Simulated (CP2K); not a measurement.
# GaH3 (SMILES [GaH3]) at 4 levels

Aim: a comparison of 4 runs (BLYP-D3(BJ)/DZVP-MOLOPT-SR-GTH, PBE/DZVP-MOLOPT-SR-GTH, PBE/TZV2P-MOLOPT-PBE-GTH, revPBE-D3(BJ)/TZV2P-MOLOPT-PBE-GTH) of GaH3. 

Program for the calculation: CP2K 2026.2.

## 1. The structure to begin with

GaH3: 4 atoms, total charge 0, spin state singlet. As SMILES, `[GaH3]`. The shape is that of a PBE0-D4/def2-TZVP optimisation.

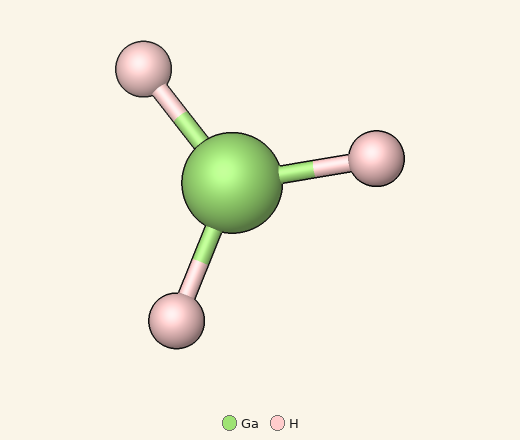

The structure, seen from a chosen angle (gallium green, hydrogen pink).

## 2. A single-point energy at BLYP-D3(BJ)/DZVP-MOLOPT-SR-GTH (core potential) (run 1)

molecule.inp reads:

```
&force_eval
  method QUICKSTEP
  &dft
    basis_set_file_name BASIS_MOLOPT
    potential_file_name GTH_POTENTIALS
    &qs
      method GPW
      eps_default 1.0E-10
    &end qs
    &mgrid
      cutoff 400
      rel_cutoff 50
      ngrids 4
    &end mgrid
    &poisson
      periodic NONE
      poisson_solver WAVELET
    &end poisson
    &scf
      scf_guess ATOMIC
      eps_scf 1.0E-06
      max_scf 40
      &ot
        minimizer CG
        preconditioner FULL_ALL
      &end ot
      &outer_scf
        eps_scf 1.0E-06
        max_scf 8
      &end outer_scf
    &end scf
    &xc
      &xc_functional BLYP
      &end xc_functional
      &vdw_potential
        potential_type PAIR_POTENTIAL
        &pair_potential
          type DFTD3(BJ)
          parameter_file_name dftd3.dat
          reference_functional BLYP
          r_cutoff 15
        &end pair_potential
      &end vdw_potential
    &end xc
    &print
      &moments
        periodic F
        reference COM
        max_moment 1
      &end moments
      &mo_cubes
        nlumo 3
        nhomo -1
        write_cube F
      &end mo_cubes
      &hirshfeld OFF
      &end hirshfeld
    &end print
  &end dft
  &subsys
    &cell
      abc 12.6 12.6 12.6
      periodic NONE
    &end cell
    &coord
      Ga     6.016400     6.479650     6.298400
      H      7.255400     6.838350     7.190700
      H      5.450900     5.016750     6.293300
      H      5.344600     7.583250     5.409300
    &end coord
    &kind Ga
      basis_set DZVP-MOLOPT-SR-GTH-q13
      potential GTH-BLYP-q13
    &end kind
    &kind H
      basis_set DZVP-MOLOPT-SR-GTH-q1
      potential GTH-BLYP-q1
    &end kind
  &end subsys
&end force_eval

&global
  project_name molecule
  run_type ENERGY
  print_level MEDIUM
&end global
```

Started as:

```sh
$ OMP_NUM_THREADS=1 cp2k.psmp -i molecule.inp -o molecule.out
```

Log:

```text
CP2K| version string:                                       CP2K version 2026.2
[...]
 GLOBAL| Method name                                                        CP2K
[...]
 GLOBAL| Run type                                                         ENERGY
[...]
 DFT| Spin restricted Kohn-Sham (RKS) calculation                            RKS
 DFT| Multiplicity                                                             1
[...]
 DFT| Charge                                                                   0
[...]
 FUNCTIONAL| BECKE88:
 FUNCTIONAL| LYP:
[...]
 QS| Method:                                                                 GPW
[...]
 QS| Density cutoff [a.u.]:                                                200.0
[...]
 QS| Relative density cutoff [a.u.]:                                        25.0
[...]
                             - Atoms:                                          4
[...]
                             - Spherical basis functions:                     40
[...]
 Number of electrons:                                                         16
[...]
     1 OT CG       0.15E+00    7.8     0.26646117       -74.9535148265 -7.50E+01
[...]
    20 OT CG       0.10E+00    5.8     0.00000075       -76.1298581551 -4.48E-11
  *** SCF run converged in    20 steps ***
[...]
  Overlap energy of the core charge distribution:               0.00000028182966
  Self energy of the core charge distribution:               -101.52533985576207
  Core Hamiltonian energy:                                     30.76008935314322
  Hartree energy:                                               5.80832834933456
  Exchange-correlation energy:                                -11.17049556617883
  Dispersion energy:                                           -0.00244071744659
  Total energy:                                               -76.12985815508006
[...]
                     Mulliken Population Analysis
 #  Atom  Element  Kind  Atomic population                           Net charge
       1     Ga       1         13.258544                             -0.258544
       2     H        2          0.913587                              0.086413
       3     H        2          0.914558                              0.085442
       4     H        2          0.913312                              0.086688
 # Total charge                             16.000000                  0.000000
[...]
  Dipole moment [Debye]
    X=  0.8097614E-02 Y=  0.1216498E-01 Z= -0.7642630E-03  Total=      0.0146336
[...]
 HOMO - LUMO gap [eV] :    4.620408
 ENERGY| Total FORCE_EVAL ( QS ) energy [hartree]            -76.129858155080058
[...]
```

It took 3.6 min on 1 thread of Intel Xeon at 2.70GHz, shared host; peak memory 1.5 GiB.

## 3. A single-point energy at PBE/DZVP-MOLOPT-SR-GTH (core potential) (run 2)

molecule.xyz reads:

```xyz
4

Ga     0.013400    -0.014900    -0.004600
H      1.252400     0.343800     0.887700
H     -0.552100    -1.477800    -0.009700
H     -0.658400     1.088700    -0.893700
```

job.inp reads:

```
&GLOBAL
  PROJECT_NAME job
  RUN_TYPE ENERGY
  PRINT_LEVEL MEDIUM
&END GLOBAL

&FORCE_EVAL
  METHOD QS
  &DFT
    BASIS_SET_FILE_NAME BASIS_MOLOPT
    POTENTIAL_FILE_NAME GTH_POTENTIALS
    &QS
      METHOD GPW
      EPS_DEFAULT 1.0E-10
    &END QS
    &MGRID
      CUTOFF 400
      REL_CUTOFF 50
      NGRIDS 4
    &END MGRID
    # cluster boundary conditions
    &POISSON
      PERIODIC NONE
      POISSON_SOLVER WAVELET
    &END POISSON
    &SCF
      SCF_GUESS ATOMIC
      EPS_SCF 1.0E-06
      MAX_SCF 50
      &OT
        MINIMIZER CG
        PRECONDITIONER FULL_ALL
      &END OT
      &OUTER_SCF
        EPS_SCF 1.0E-06
        MAX_SCF 8
      &END OUTER_SCF
    &END SCF
    &XC
      &XC_FUNCTIONAL PBE
      &END XC_FUNCTIONAL
    &END XC
    &PRINT
      &MOMENTS
        PERIODIC F
        REFERENCE COM
        MAX_MOMENT 1
      &END MOMENTS
      &MO_CUBES
        NLUMO 1
        NHOMO -1
        WRITE_CUBE F
      &END MO_CUBES
      &HIRSHFELD OFF
      &END HIRSHFELD
    &END PRINT
  &END DFT
  # structure
  &SUBSYS
    # box in angstrom
    &CELL
      ABC 12.6 12.6 12.6
      PERIODIC NONE
    &END CELL
    &TOPOLOGY
      COORD_FILE_NAME molecule.xyz
      COORD_FILE_FORMAT XYZ
      &CENTER_COORDINATES
      &END CENTER_COORDINATES
    &END TOPOLOGY
    &KIND Ga
      BASIS_SET DZVP-MOLOPT-SR-GTH-q13
      POTENTIAL GTH-PBE-q13
    &END KIND
    &KIND H
      BASIS_SET DZVP-MOLOPT-SR-GTH-q1
      POTENTIAL GTH-PBE-q1
    &END KIND
  &END SUBSYS
&END FORCE_EVAL
```

Started as:

```sh
$ OMP_NUM_THREADS=1 cp2k.psmp -i job.inp > job.out 2>&1
```

Log:

```text
CP2K| version string:                                       CP2K version 2026.2
[...]
 GLOBAL| Method name                                                        CP2K
[...]
 GLOBAL| Run type                                                         ENERGY
[...]
 DFT| Spin restricted Kohn-Sham (RKS) calculation                            RKS
 DFT| Multiplicity                                                             1
[...]
 DFT| Charge                                                                   0
[...]
 FUNCTIONAL| PBE:
 QS| Method:                                                                 GPW
[...]
 QS| Density cutoff [a.u.]:                                                200.0
[...]
 QS| Relative density cutoff [a.u.]:                                        25.0
[...]
                             - Atoms:                                          4
[...]
                             - Spherical basis functions:                     40
[...]
 Number of electrons:                                                         16
[...]
     1 OT CG       0.15E+00   12.0     0.26778965       -75.0844436197 -7.51E+01
[...]
    20 OT CG       0.12E+00    6.1     0.00000084       -76.2843409940 -5.76E-11
  *** SCF run converged in    20 steps ***
[...]
  Overlap energy of the core charge distribution:               0.00000028182966
  Self energy of the core charge distribution:               -101.52533985576207
  Core Hamiltonian energy:                                     30.62844785584384
  Hartree energy:                                               5.78644208043040
  Exchange-correlation energy:                                -11.17389135634675
  Total energy:                                               -76.28434099400491
[...]
                     Mulliken Population Analysis
 #  Atom  Element  Kind  Atomic population                           Net charge
       1     Ga       1         13.289958                             -0.289958
       2     H        2          0.903378                              0.096622
       3     H        2          0.903261                              0.096739
       4     H        2          0.903402                              0.096598
 # Total charge                             16.000000                 -0.000000
[...]
  Dipole moment [Debye]
    X=  0.2757061E-03 Y=  0.1737993E-02 Z=  0.1525681E-02  Total=      0.0023290
[...]
 HOMO - LUMO gap [eV] :    4.717868
 ENERGY| Total FORCE_EVAL ( QS ) energy [hartree]            -76.284340994004907
[...]
```

Wall time 3.9 min (1 thread of Intel Xeon at 2.70GHz, shared host); peak memory 1.4 GiB.

Run 3 isn't shown in full; the table further down has it.

## 4. The energy at revPBE-D3(BJ)/TZV2P-MOLOPT-PBE-GTH (core potential) (run 4)

job.inp reads:

```
&GLOBAL
 PROJECT_NAME job
 RUN_TYPE ENERGY
 PRINT_LEVEL MEDIUM
&END GLOBAL
&FORCE_EVAL
 METHOD Quickstep
 &DFT
  BASIS_SET_FILE_NAME BASIS_MOLOPT_UZH
  POTENTIAL_FILE_NAME POTENTIAL_UZH
  &QS
   METHOD GPW
   EPS_DEFAULT 1.0E-10
  &END QS
  &MGRID
   CUTOFF 400
   REL_CUTOFF 50
   NGRIDS 4
  &END MGRID
  &POISSON
   PERIODIC NONE
   POISSON_SOLVER WAVELET
  &END POISSON
  &SCF
   SCF_GUESS ATOMIC
   EPS_SCF 1.0E-06
   MAX_SCF 30
   &OT
    MINIMIZER DIIS
    PRECONDITIONER FULL_SINGLE_INVERSE
   &END OT
   &OUTER_SCF
    EPS_SCF 1.0E-06
    MAX_SCF 8
   &END OUTER_SCF
  &END SCF
  &XC
   &XC_FUNCTIONAL
    &PBE
     PARAMETRIZATION REVPBE
    &END PBE
   &END XC_FUNCTIONAL
   &VDW_POTENTIAL
    POTENTIAL_TYPE PAIR_POTENTIAL
    &PAIR_POTENTIAL
     TYPE DFTD3(BJ)
     PARAMETER_FILE_NAME dftd3.dat
     REFERENCE_FUNCTIONAL revPBE
     R_CUTOFF 15
    &END PAIR_POTENTIAL
   &END VDW_POTENTIAL
  &END XC
  &PRINT
   &MOMENTS
    PERIODIC F
    REFERENCE COM
    MAX_MOMENT 1
   &END MOMENTS
   &MO_CUBES
    NLUMO 3
    NHOMO -1
    WRITE_CUBE F
   &END MO_CUBES
   &HIRSHFELD OFF
   &END HIRSHFELD
  &END PRINT
 &END DFT
 &SUBSYS
  &CELL
   ABC 12.6 12.6 12.6
   PERIODIC NONE
  &END CELL
  &COORD
   SCALED T
   Ga   0.47749206   0.51425794   0.49987302
   H    0.57582540   0.54272619   0.57069048
   H    0.43261111   0.39815476   0.49946825
   H    0.42417460   0.60184524   0.42930952
  &END COORD
  &KIND Ga
   BASIS_SET TZV2P-MOLOPT-PBE-GTH-q13
   POTENTIAL GTH-PBE-q13
  &END KIND
  &KIND H
   BASIS_SET TZV2P-MOLOPT-PBE-GTH-q1
   POTENTIAL GTH-PBE-q1
  &END KIND
 &END SUBSYS
&END FORCE_EVAL
```

Started as:

```sh
$ OMP_NUM_THREADS=1 cp2k.psmp -i job.inp -o job.out
```

Log:

```text
CP2K| version string:                                       CP2K version 2026.2
[...]
 GLOBAL| Method name                                                        CP2K
[...]
 GLOBAL| Run type                                                         ENERGY
[...]
 DFT| Spin restricted Kohn-Sham (RKS) calculation                            RKS
 DFT| Multiplicity                                                             1
[...]
 DFT| Charge                                                                   0
[...]
 FUNCTIONAL| PBE:
[...]
 QS| Method:                                                                 GPW
[...]
 QS| Density cutoff [a.u.]:                                                200.0
[...]
 QS| Relative density cutoff [a.u.]:                                        25.0
[...]
                             - Atoms:                                          4
[...]
                             - Spherical basis functions:                     83
[...]
 Number of electrons:                                                         16
[...]
     1 OT DIIS     0.80E-01    8.1     0.20992014       -74.7608660344 -7.48E+01
[...]
     3 OT DIIS     0.80E-01    6.4     0.00000039       -76.3502091749 -1.94E-10
  *** SCF run converged in     3 steps ***
[...]
  Overlap energy of the core charge distribution:               0.00000028571766
  Self energy of the core charge distribution:               -101.51279043246080
  Core Hamiltonian energy:                                     30.62447994949340
  Hartree energy:                                               5.76997478630810
  Exchange-correlation energy:                                -11.22914337968545
  Dispersion energy:                                           -0.00273038427240
  Total energy:                                               -76.35020917489949
[...]
                     Mulliken Population Analysis
 #  Atom  Element  Kind  Atomic population                           Net charge
       1     Ga       1         12.814762                              0.185238
       2     H        2          1.061856                             -0.061856
       3     H        2          1.061921                             -0.061921
       4     H        2          1.061460                             -0.061460
 # Total charge                             16.000000                  0.000000
[...]
  Dipole moment [Debye]
    X=  0.9037713E-03 Y=  0.2755064E-02 Z=  0.1536378E-02  Total=      0.0032814
[...]
 HOMO - LUMO gap [eV] :    4.781174
 ENERGY| Total FORCE_EVAL ( QS ) energy [hartree]            -76.350209174899490
[...]
```

Run time: 3.6 min. Hardware: 1 thread of Intel Xeon at 2.70GHz, shared host; peak memory 1.5 GiB.

## 5. All runs side by side

| run | level | core potential | iteration cap | energy (Eh) | dipole moment (D) | HOMO energy (eV) | LUMO energy (eV) | wall time |
| --- | --- | --- | --- | --- | --- | --- | --- | --- |
| 1 | BLYP-D3(BJ)/DZVP-MOLOPT-SR-GTH (core potential) | GTH-BLYP | 40 | -76.129858 | 0.01 | -7.19 | -2.57 | 3.6 min |
| 2 | PBE/DZVP-MOLOPT-SR-GTH (core potential) | GTH-PBE | 50 | -76.284341 | 0.00 | -7.25 | -2.53 | 3.9 min |
| 3 | PBE/TZV2P-MOLOPT-PBE-GTH (core potential) | GTH-PBE | 150 | -76.297237 | 0.00 | -7.34 | -2.64 | 2 min |
| 4 | revPBE-D3(BJ)/TZV2P-MOLOPT-PBE-GTH (core potential) | GTH-PBE | 30 | -76.350209 | 0.00 | -7.32 | -2.54 | 3.6 min |

## 6. Results

```
                quantity         value
     run 4: total energy  -76.35021 Eh
    run 4: dipole moment        0.00 D
      run 4: HOMO energy      -7.32 eV
      run 4: LUMO energy      -2.54 eV
    run 4: HOMO–LUMO gap       4.78 eV
run 4: dispersion energy  -7.17 kJ/mol
```

The HOMO–LUMO gap runs from 4.62 eV (BLYP-D3(BJ)/DZVP-MOLOPT-SR-GTH) to 4.78 eV (revPBE-D3(BJ)/TZV2P-MOLOPT-PBE-GTH). The two ends differ in method and basis. Totals of different functionals can't be ranked against each other. All runs together took 13 min, the longest 3.9 min.
